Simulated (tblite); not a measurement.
## Run report: C4H6B, frequency calculation

The run: frequency calculation of C4H6B, multiplicity 2. Method and program: GFN1-xTB, R-SCC, ALPB solvent acetonitrile (tblite 0.8.0).

The geometry was optimised with GFN1-xTB.

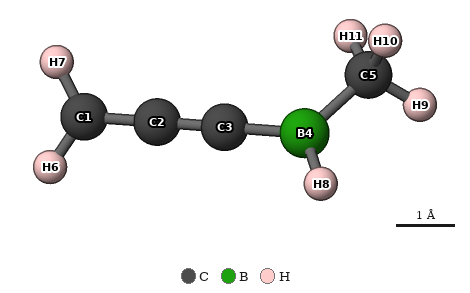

Fig. 1: The structure (ball-and-stick view, seen at a tilt; atoms are numbered from 1 in the order of the input). Bond lengths as drawn: B–C 1.48 to 1.57 Å, B–H 1.19 Å, C–C 1.24 to 1.34 Å and C–H 1.08 to 1.09 Å.

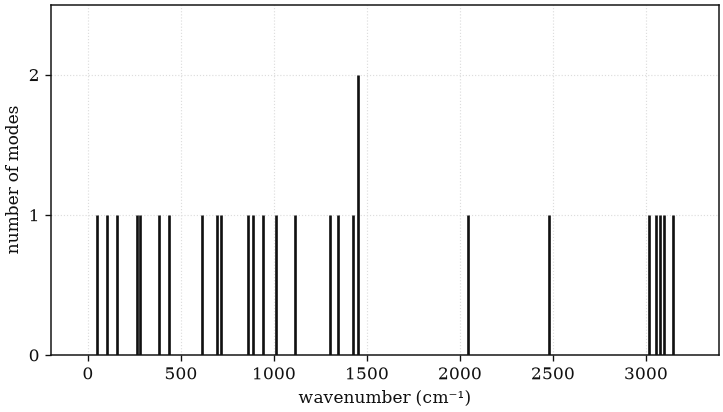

Fig. 2: Harmonic vibrational wavenumbers from the force constants; neighbouring modes closer than 14 cm⁻¹ are counted in one stick. 27 modes from 51 to 3143 cm⁻¹, none imaginary.

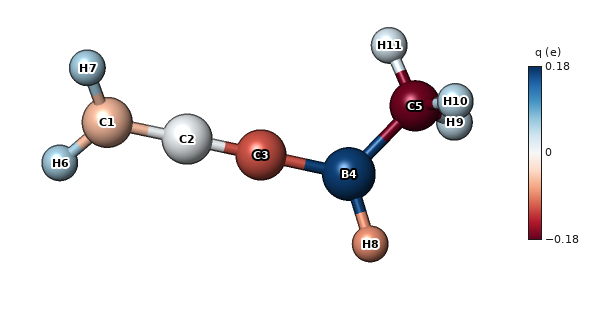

Fig. 3: Mulliken charges, as the colour of each atom (ball-and-stick view, seen at a tilt; atoms are numbered from 1 in the order of the input). By element: C −0.17 to +0.01, B +0.17 and H −0.08 to +0.06 e.

The input that produced these results follows, with the program's output.

Input (job.py)
```python
# GFN1-xTB harmonic vibrations with ASE
import json
import numpy as np
from ase.io import read
from tblite.ase import TBLite
from ase.units import kJ, mol as mol_
from ase.units import Debye
from ase.vibrations import Vibrations
from ase.thermochemistry import IdealGasThermo

atoms = read("geom.xyz")
start = atoms.get_positions()

atoms.calc = TBLite(
    method="GFN1-xTB",
    multiplicity=2,
    accuracy=0.01,
    solvation=("alpb", "acetonitrile"),
    verbosity=0,
)
print(f"Potential energy: {atoms.get_potential_energy() / (kJ / mol_):.6f} kJ/mol")
print(f"Dipole: {np.linalg.norm(atoms.get_dipole_moment()) / Debye:.4f} D")
for a, q in zip(atoms, atoms.get_charges()):
    print(f"{a.symbol}{a.index + 1} {q:+.4f}")
vib = Vibrations(atoms, delta=0.005, nfree=4)
vib.run()
vib.summary()
nvib = 3 * len(atoms) - 6
keep = np.sort(np.argsort(np.abs(vib.get_energies()))[-nvib:])  # drop translations and rotations, keep imaginary modes
hnu = vib.get_energies()[keep]
thermo = IdealGasThermo(vib_energies=hnu, potentialenergy=atoms.get_potential_energy(), atoms=atoms, geometry="nonlinear",
                        symmetrynumber=1, spin=0.5, ignore_imag_modes=True)
G = thermo.get_gibbs_energy(temperature=700.0, pressure=100000.0)
H, S = thermo.get_enthalpy(700.0, verbose=False), thermo.get_entropy(700.0, 100000.0, verbose=False)
json.dump(dict(energy=atoms.get_potential_energy(), forces=atoms.get_forces().tolist(), dipole=atoms.get_dipole_moment().tolist(), charges=atoms.get_charges().tolist(),
               symbols=atoms.get_chemical_symbols(), start=start.tolist(), final=atoms.positions.tolist(), hnu=[[e.real, e.imag] for e in hnu], G=G, H=H, S=S, zpe=thermo.get_ZPE_correction()), open("results.json", "w"))
```

File geom.xyz
```
11

C      0.590459     2.417326     1.555164
C      0.326477     1.210167     1.028303
C      0.082207     0.091212     0.546759
B     -0.194611    -1.245000    -0.023482
C     -0.462239    -1.473120    -1.556201
H      0.236674     2.696312     2.537720
H      1.166911     3.155954     1.016329
H     -0.193705    -2.187162     0.710114
H     -1.347589    -2.091131    -1.709535
H      0.376799    -2.025588    -1.985097
H     -0.581384    -0.548979    -2.120073
```

Run as:
```bash
python job.py
```

Log
```
Potential energy: -34080.847536 kJ/mol
Dipole: 1.3897 D
C1 -0.0574
C2 +0.0110
C3 -0.1130
B4 +0.1686
C5 -0.1741
H6 +0.0598
H7 +0.0599
H8 -0.0816
H9 +0.0439
H10 +0.0506
H11 +0.0322
---------------------
  #    meV     cm^-1
---------------------
  0    2.3i     18.5i
  1    2.0i     15.9i
  2    0.0i      0.1i
  3    0.0i      0.0i
  4    0.0       0.0
  5    2.8      22.4
  6    6.3      50.6
  7   12.6     101.8
  8   19.1     153.9
  9   32.8     264.2
 10   35.0     282.3
 11   47.1     380.2
 12   54.3     438.0
 13   76.3     615.6
 14   85.7     691.4
 15   88.8     716.3
 16  106.6     859.6
 17  110.0     887.0
 18  116.5     939.7
 19  125.4    1011.1
 20  137.8    1111.1
 21  161.4    1302.0
 22  166.5    1343.0
 23  176.5    1423.7
 24  179.5    1448.0
 25  180.9    1459.1
 26  253.2    2042.2
 27  307.1    2477.3
 28  374.0    3016.7
 29  378.5    3052.6
 30  381.6    3078.1
 31  384.3    3099.4
 32  389.7    3143.4
---------------------
Zero-point energy: 2.195 eV
Enthalpy components at T = 700.00 K:
===============================
Enthalpy components at T = 700.00 K:
===============================
E_pot               -353.223 eV
E_ZPE                  2.194 eV
Cv_trans (0->T)        0.090 eV
Cv_rot (0->T)          0.090 eV
Cv_vib (0->T)          0.571 eV
-------------------------------
U                   -350.277 eV
===============================
(C_v -> C_p)           0.060 eV
-------------------------------
H                   -350.217 eV
===============================

Entropy components at T = 700.00 K and P = 100000.0 Pa:
=================================================
{"":15s}{"S":13s}     {"T*S:13s}
S_trans (1 bar)    0.0018515 eV/K        1.296 eV
S_rot              0.0012142 eV/K        0.850 eV
S_elec             0.0000597 eV/K        0.042 eV
S_vib              0.0016837 eV/K        1.179 eV
S (1 bar -> P)    -0.0000000 eV/K       -0.000 eV
-------------------------------------------------
S                  0.0048090 eV/K        3.366 eV
=================================================

Free energy components at T = 700.00 K and P = 100000.0 Pa:
=======================
    H       -350.217 eV
 -T*S         -3.366 eV
-----------------------
    G       -353.583 eV
=======================
```

Summary

| quantity | value |
| --- | --- |
| outcome | converged |
| total energy | −12.980709 hartree |
| largest force | 0.004 eV/Å |
| zero-point energy | 0.080620 hartree |
| dipole moment | 1.39 D |
| wavenumbers, lowest and highest | 51 and 3143 cm⁻¹ |
| hardware | 1 thread of Intel Xeon (Sapphire Rapids), 192 GiB of memory available, shared host |
| wall time | 2.7 s |
| peak memory | 0.12 GiB |
